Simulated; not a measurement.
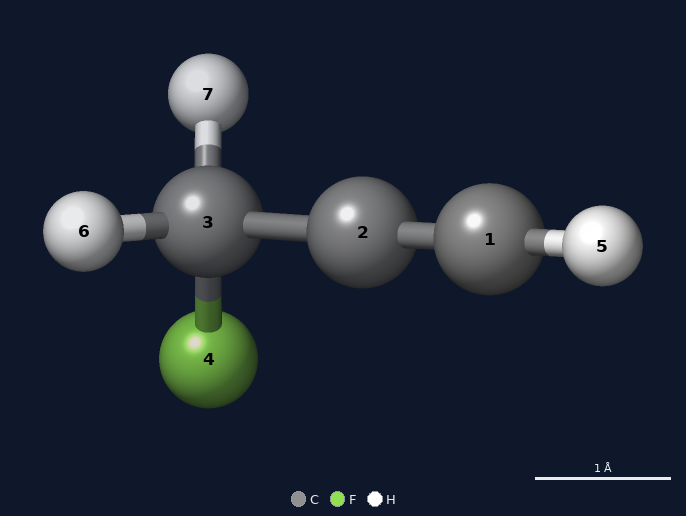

The computed structure is the end point of a PBE0-D4/def2-TZVP optimisation. No frequency run is at hand to confirm it as a minimum.

Question: What is the geometry at C2?

Answer: C2 has 2 neighbours (C1 at 1.20, C3 at 1.45 Å); the arrangement is linear.

Question: What is the geometry at C1?

Answer: C1 has 2 neighbours (C2 at 1.20, H5 at 1.06 Å); the arrangement is linear.

Question: How are the neighbours of atom 3 arranged?

Answer: C3 has 4 neighbours (C2 at 1.45, F4 at 1.38, H6 at 1.09, H7 at 1.09 Å); the arrangement is tetrahedral.

Run time: the PBE0-D4/def2-TZVP relaxation behind this (7 atoms in its input) took 12 s of wall time on 2 threads of Arm Neoverse V2. The host was shared, and the program was a development build.
